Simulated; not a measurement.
## Single-point calculation of C₄H₁₂Ge

- system: C₄H₁₂Ge
- method: CCSD/LANL2DZ, RHF, core potentials LANL2DZ

The geometry comes from this level: PBE0-D4/def2-TZVP.

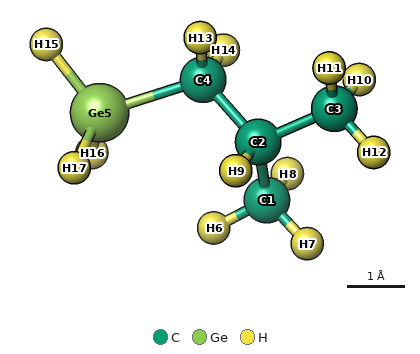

**Figure 1.** The structure as given in the input (ball-and-stick view, seen at a tilt; atoms are numbered from 1 in the order of the input). Sticks mark near contacts.

**Results in brief**

- outcome: converged
- total energy: −162.499322 hartree
- SCF energy: −162.021935 hartree
- MP2 energy: −162.428791 hartree
- CCSD energy: −162.499322 hartree
- correlation energy: −0.477387 hartree
- basis functions: 68
- T1 diagnostic: 0.006
- SCF solution under orbital rotations: stable
- hardware: 1 thread of Intel Xeon (Granite Rapids), 32 GiB of memory available, shared host
- wall time: 2.6 s
- peak memory: 0.21 GiB

**Input**
```yaml
crystal:
  periodic: [false, false, false]
  atoms:
    - symbol: C
      position_ang: [-1.065300, 0.017030, 1.152400]
    - symbol: C
      position_ang: [0.340480, -0.122320, 0.586260]
    - symbol: C
      position_ang: [1.025400, -1.359130, 1.152850]
    - symbol: C
      position_ang: [0.339950, -0.164700, -0.940670]
    - symbol: Ge
      position_ang: [-0.357840, 1.442150, -1.825170]
    - symbol: H
      position_ang: [-1.552680, 0.937300, 0.820530]
    - symbol: H
      position_ang: [-1.049160, 0.026690, 2.244940]
    - symbol: H
      position_ang: [-1.693240, -0.822160, 0.835830]
    - symbol: H
      position_ang: [0.919680, 0.755880, 0.900570]
    - symbol: H
      position_ang: [0.479460, -2.264940, 0.870230]
    - symbol: H
      position_ang: [2.047150, -1.455690, 0.777150]
    - symbol: H
      position_ang: [1.069230, -1.323890, 2.244770]
    - symbol: H
      position_ang: [1.359330, -0.310640, -1.311300]
    - symbol: H
      position_ang: [-0.243350, -1.023440, -1.291830]
    - symbol: H
      position_ang: [0.040890, 1.437230, -3.312590]
    - symbol: H
      position_ang: [-1.892890, 1.528870, -1.742710]
    - symbol: H
      position_ang: [0.232900, 2.701760, -1.161270]
basis:
  gaussian:
    orbitals: LANL2DZ.json
correlation:
  method: ccsd
  frozen_orbitals: {C: 1, Ge: 0, H: 0}
  diis_vectors: 2
hamiltonian:
  pseudopotentials: {relativity: none}
magnetization:
  spin_polarized: false
  initial_magnetization: 0
```

Run as:
```bash
dft run run.yaml --threads 1 --pin off --max-ram 3480MiB --events-out events.jsonl --progress --plain --runs-dir runs
```

**What the program printed**
```
Functional definition: HF
  name "HF"
  exchange = exact_x
  correlation = 0
854 factors; integrals over basis functions are off by at most 6.0e-4 eV
mean field evaluation 1: about -4405.6652 eV, gradient 3.1e1 eV
mean field evaluation 2: about -4405.9561 eV, gradient 3.1e1 eV
mean field evaluation 4: about -4408.8090 eV, gradient 3.2e0 eV
mean field evaluation 8: about -4408.8414 eV, gradient 9.7e-2 eV
mean field evaluation 16: about -4408.5429 eV, gradient 3.7e-1 eV
mean field -4408.84146530 eV, -162.0219354297 hartree, gradient 4.8e-6 eV, S^2 0.000000; 0 other end points of the search recorded, 0 dependent functions left out
4 core orbitals not correlated: weight in the atoms' cores, before any rotation towards them, 1.000 or more for the frozen orbitals, at most 0.000 for the correlated occupied ones
reference -4408.84146530 eV, -162.0219354297 hartree; 16, 16 occupied and 48, 48 virtual orbitals, 854 factors
second order -11.07110135 eV of doubles, -0.00000000 eV of singles
cycle   1  -12.35557233 eV  change    -1.3e0 eV  update   8.7e-2
cycle   2  -12.92808244 eV  change   -5.7e-1 eV  update   3.2e-2
cycle   3  -12.98625685 eV  change   -5.8e-2 eV  update   7.5e-3
cycle   4  -12.99157653 eV  change   -5.3e-3 eV  update   2.2e-3
cycle   5  -12.99189992 eV  change   -3.2e-4 eV  update   7.8e-4
cycle   6  -12.99121522 eV  change    6.8e-4 eV  update   2.4e-4
cycle   7  -12.99067227 eV  change    5.4e-4 eV  update   8.9e-5
cycle   8  -12.99045362 eV  change    2.2e-4 eV  update   3.4e-5
cycle   9  -12.99038398 eV  change    7.0e-5 eV  update   1.3e-5
cycle  10  -12.99035499 eV  change    2.9e-5 eV  update   5.8e-6
Total energy: -4421.83182029 eV, -162.4993221706 hartree
```
